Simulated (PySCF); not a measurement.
```xyz
7
charge 0, multiplicity 1
S    -1.9057    1.7103    0.5746
B    -0.6014    0.5507    0.2461
C     0.7300    0.0064    0.5580
C     0.0589   -0.5633   -0.4536
H    -2.7461    1.2966   -0.3887
H     1.6761   -0.0926    1.0711
H     0.1847   -1.3576   -1.1760
```

What structure does this define?

Formula C₂H₃BS. This geometry has Cs symmetry. All atoms lie on one plane. Coordination, clear cases only: 1 S bent.

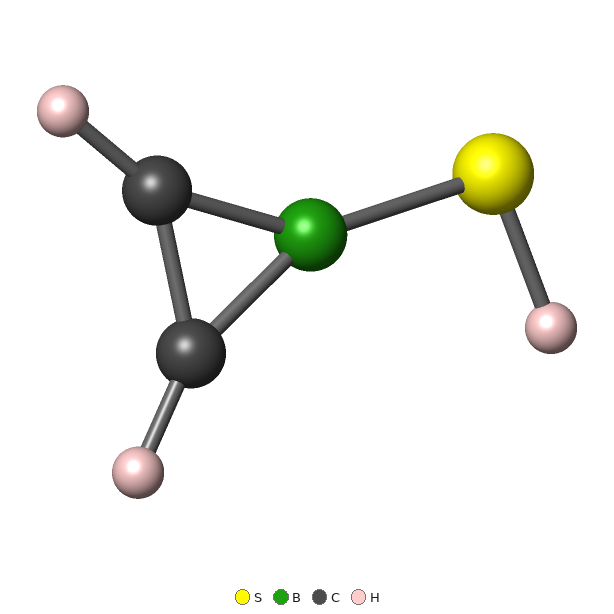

Simulated data, not a measurement (program: PySCF).

Timing: the PBE-D4/def2-TZVPP run behind this (7 atoms in its input) took 16 s of wall time on 2 threads of Arm Neoverse V1. The host was shared with other jobs.
